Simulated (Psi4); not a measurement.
**K2H2 ((KH)2 ring): MP2/pcseg-3 (density fitting, density fitting for correlation)**

What is the energy difference between two shapes of K2H2 ((KH)2 ring) at MP2/pcseg-3 (density fitting, density fitting for correlation)? 

The calculation is run with Psi4 1.11.

1 further run of the same task is left out (set aside as unsound or not needed).

## 1. The system as given

K2H2: 4 atoms, total charge 0, spin state singlet. The shape comes from GFN2-xTB, which is rough for such elements, and wasn't checked as a minimum.

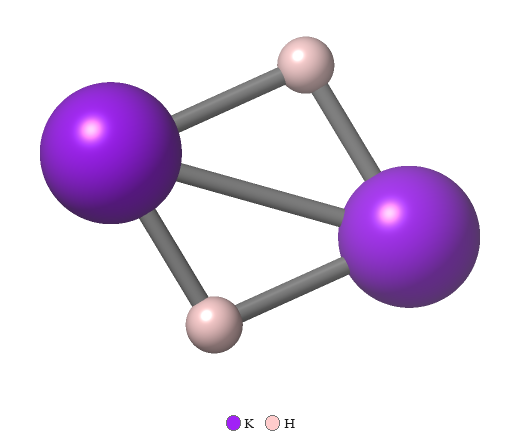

Viewed from a chosen angle; potassium purple, hydrogen pink.

## 2. Energy and forces at MP2/pcseg-3 (density fitting, density fitting for correlation)

h2k2.xyz

```xyz
4
H2K2
K      1.003940     0.840360     0.997210
H      0.054630     0.983470    -1.078960
K     -1.004310    -0.840230    -0.997010
H     -0.054260    -0.983600     1.078760
```

calc.py

```python
import psi4

psi4.set_memory(1600000000)
psi4.set_num_threads(1)
psi4.core.set_output_file('output.dat', False)

with open('h2k2.xyz') as f:
    atoms = ''.join(f.readlines()[2:])
m = psi4.geometry('0 1\n' + atoms + '')

psi4.set_options({
    'basis': 'pcseg-3',
    'reference': 'rhf',
    'scf_type': 'df',
    'freeze_core': True,
    'mp2_type': 'df',
})

e_tot, wfn = psi4.gradient('mp2', return_wfn=True)
print('gradient / Eh bohr^-1')
print(e_tot.np.round(6))
print(f'energy = {wfn.energy():.10f} Eh')
```

The run is started by

```bash
python calc.py
```

output.dat:

```text
[...]
  Running in c1 symmetry.
[...]
  Nuclear repulsion =   76.538128622465663
[...]
  Multiplicity = 1
[...]
  Nalpha       = 20
  Nbeta        = 20
[...]
    Number of basis functions: 164
[...]
   @DF-RHF iter   1: -1199.36095236801975   -3.28835e-01   1.55911e-03 DIIS/ADIIS
[...]
   @DF-RHF iter  12: -1199.40840354999477   -2.72848e-12   7.20075e-11 DIIS
[...]
    Orbital Energies [Eh]
    ---------------------
    Doubly Occupied:
       1A   -133.418101     2A   -133.418093     3A    -14.395719
       4A    -14.395710     5A    -11.429431     6A    -11.429424
       7A    -11.429206     8A    -11.429198     9A    -11.429184
      10A    -11.429176    11A     -1.673822    12A     -1.671766
      13A     -0.894330    14A     -0.885271    15A     -0.883883
      16A     -0.883261    17A     -0.878659    18A     -0.874511
      19A     -0.277355    20A     -0.255913
[...]
  @DF-RHF Final Energy: -1199.40840354999477
   => Energetics <=
    Nuclear Repulsion Energy =             76.5381286224656634
    One-Electron Energy =               -1805.1290388938782598
    Two-Electron Energy =                 529.1825067214180081
    Total Energy =                      -1199.4084035499945458
[...]
 Multipole Moments:
 ------------------------------------------------------------------------------------
     Multipole            Electronic (a.u.)      Nuclear  (a.u.)        Total (a.u.)
 ------------------------------------------------------------------------------------
 L = 1.  Multiply by 2.5417464519 to convert [e a0] to [Debye]
 Dipole X            :         -0.0017080            0.0006932           -0.0010148
 Dipole Y            :          0.0005984           -0.0002436            0.0003549
 Dipole Z            :          0.0009385           -0.0003747            0.0005638
 Magnitude           :                                                    0.0012140
[...]
  -Total Gradient:
     Atom            X                  Y                   Z
    ------   -----------------  -----------------  -----------------
       1       -0.020646390734    -0.024337075503    -0.011982516824
       2       -0.008553362611    -0.024481194065     0.012437184248
       3        0.020642338145     0.024319258900     0.011982165648
       4        0.008557415198     0.024499010671    -0.012436833081
[...]
```

Standard output:

```text
gradient / Eh bohr^-1
[[-0.020646 -0.024337 -0.011983]
 [-0.008553 -0.024481  0.012437]
 [ 0.020642  0.024319  0.011982]
 [ 0.008557  0.024499 -0.012437]]
energy = -1199.4643542866 Eh
```

Run time: 7.2 s. Hardware: 1 thread of Intel Xeon 6975P-C (Granite Rapids), shared host; peak memory 0.45 GiB.

## 3. The distorted shape, same level

input.json

```json
{
  "schema_name": "qcschema_input",
  "schema_version": 1,
  "molecule": {
    "schema_name": "qcschema_molecule",
    "schema_version": 2,
    "symbols": ["K", "H", "K", "H"],
    "geometry": [1.84433868, 1.60921329, 1.83576877, 0.08372243, 1.79977516, -2.01591637, -1.95293368, -1.57458406, -1.85749307, -0.08191774, -1.79747725, 1.98234538],
    "molecular_charge": 0,
    "molecular_multiplicity": 1
  },
  "driver": "gradient",
  "model": {
    "method": "mp2",
    "basis": "pcseg-3"
  },
  "keywords": {
    "reference": "rhf",
    "scf_type": "df",
    "freeze_core": true,
    "mp2_type": "df"
  }
}
```

The run is started by

```bash
psi4 --qcschema input.json -n 1 --memory 1600MB
```

stdout:

```text
[...]
  Running in c1 symmetry.
[...]
  Nuclear repulsion =   77.189611118084642
[...]
  Multiplicity = 1
[...]
  Nalpha       = 20
  Nbeta        = 20
[...]
    Number of basis functions: 164
[...]
   @DF-RHF iter   1: -1199.35357468110578   -3.14915e-01   1.60233e-03 ADIIS/DIIS
[...]
   @DF-RHF iter  12: -1199.40307758974086   -1.13687e-12   8.59127e-11 DIIS
[...]
    Orbital Energies [Eh]
    ---------------------
    Doubly Occupied:
       1A   -133.415990     2A   -133.413749     3A    -14.393687
       4A    -14.391542     5A    -11.427380     6A    -11.427137
       7A    -11.427116     8A    -11.425212     9A    -11.424959
      10A    -11.424947    11A     -1.671627    12A     -1.668757
      13A     -0.892899    14A     -0.883059    15A     -0.881934
      16A     -0.880244    17A     -0.876043    18A     -0.871578
      19A     -0.277081    20A     -0.255370
[...]
  @DF-RHF Final Energy: -1199.40307758974086
   => Energetics <=
    Nuclear Repulsion Energy =             77.1896111180846418
    One-Electron Energy =               -1806.5247514088498519
    Two-Electron Energy =                 529.9320627010242788
    Total Energy =                      -1199.4030775897408603
[...]
 Multipole Moments:
 ------------------------------------------------------------------------------------
     Multipole            Electronic (a.u.)      Nuclear  (a.u.)        Total (a.u.)
 ------------------------------------------------------------------------------------
 L = 1.  Multiply by 2.5417464519 to convert [e a0] to [Debye]
 Dipole X            :         -0.1344487            0.0547283           -0.0797204
 Dipole Y            :          0.0414863           -0.0160276            0.0254587
 Dipole Z            :          0.0138921           -0.0058727            0.0080193
 Magnitude           :                                                    0.0840702
[...]
  -Total Gradient:
     Atom            X                  Y                   Z
    ------   -----------------  -----------------  -----------------
       1       -0.024133746468    -0.028241591181    -0.014526317332
       2       -0.008660535034    -0.026659563683     0.015520799190
       3        0.022964735838     0.026421586497     0.013151040183
       4        0.009829545657     0.028479568380    -0.014145522050
[...]
```

The result, in JSON:

```text
{
 "driver": "gradient",
 "model": {
  "method": "mp2",
  "basis": "pcseg-3"
 },
 "success": true,
 "return_result": [-0.024133746467597226, -0.028241591181380803, -0.01452631733159463, -0.008660535034309816, -0.02665956368332382, 0.0155207991899903, 0.02296473583815691, 0.02642158649679434, 0.013151040183075034, 0.009829545657203701, 0.02847956837970317, -0.01414552204977453],
 "properties": {
  "calcinfo_nbasis": 164,
  "calcinfo_nmo": 164,
  "calcinfo_nalpha": 20,
  "calcinfo_nbeta": 20,
  "calcinfo_natom": 4,
  "nuclear_repulsion_energy": 77.18961111808464,
  "return_energy": -1199.4590658830618,
  "return_gradient": [-0.024133746467597226, -0.028241591181380803, -0.01452631733159463, -0.008660535034309816, -0.02665956368332382, 0.0155207991899903, 0.02296473583815691, 0.02642158649679434, 0.013151040183075034, 0.009829545657203701, 0.02847956837970317, -0.01414552204977453],
  "scf_one_electron_energy": -1806.5247514088499,
  "scf_two_electron_energy": 529.9320627010243,
  "scf_dipole_moment": [-0.07972039019564042, 0.0254587068551837, 0.008019317015888427],
  "scf_total_energy": -1199.4030775897409,
  "scf_iterations": 12,
  "mp2_same_spin_correlation_energy": -0.0008007711032531889,
  "mp2_opposite_spin_correlation_energy": -0.055187522217707896,
  "mp2_singles_energy": -6.3098259419308234e-27,
  "mp2_doubles_energy": -0.055988293320961086,
  "mp2_correlation_energy": -0.055988293320961086,
  "mp2_total_energy": -1199.4590658830618
 }
}
```

Wall time 6.9 s (1 thread of Intel Xeon 6975P-C (Granite Rapids), shared host); peak memory 0.45 GiB.

## 4. Summary of results

At MP2/pcseg-3 (density fitting, density fitting for correlation), 18 core orbitals frozen:

| quantity | value |
| --- | --- |
| first shape: total energy | -1199.46435 Eh |
| first shape: correlation energy (18 core orbitals frozen) | -56.0 mEh |
| first shape: largest force on an atom | 1.753 eV/Å |
| distorted shape: total energy | -1199.45907 Eh |
| distorted shape: correlation energy (18 core orbitals frozen) | -56.0 mEh |
| distorted shape: largest force on an atom | 2.051 eV/Å |
| energy change with the atoms displaced | 0.144 eV |

**Reading.** With the atoms displaced the energy rises by 0.14 eV (3.3 kcal/mol). The first shape isn't relaxed at this level, so the change isn't measured from a minimum. The largest force (first shape) is 1.75 eV/Å: the shape isn't a stationary point for this species at this level.
